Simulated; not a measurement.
# Bands of honeycomb GaP monolayer along high-symmetry lines

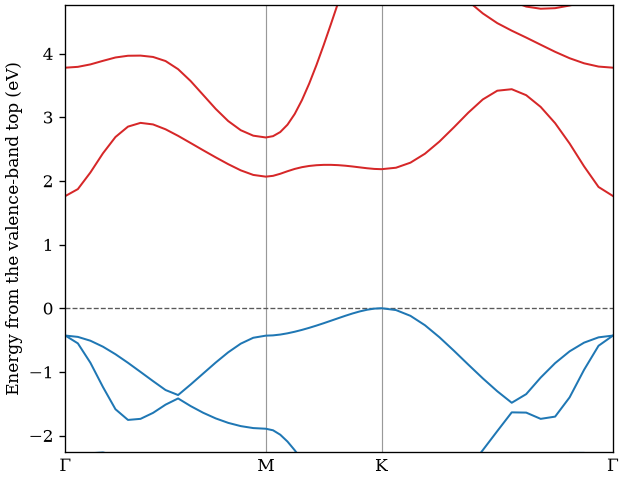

Honeycomb GaP monolayer, with a = 3.881 Å in the plane. These bands were computed with PBE (a plane-wave cutoff of 420 eV and 12 × 12 × 1 k-points). Zero is the top of the valence band.

On the lines shown, the highest filled state is at K, the lowest empty one at Γ. The gap between them is 1.76 eV and indirect; the smallest vertical gap is 2.18 eV, at K. PBE as a rule gives too small a gap, so the measured one is probably larger.

| point | highest filled (eV) | lowest empty (eV) | difference (eV) |
| --- | --- | --- | --- |
| Γ | −0.43 | 1.76 | 2.19 |
| M | −0.43 | 2.07 | 2.50 |
| K | 0.00 | 2.18 | 2.18 |

Measured cost: 7.4 s on 2 threads of Arm Neoverse V1, shared host (SCF, bands and DOS, PBE-D3(BJ), GaP, 2 atoms, k-mesh 12×12×1, cutoff 420 eV).
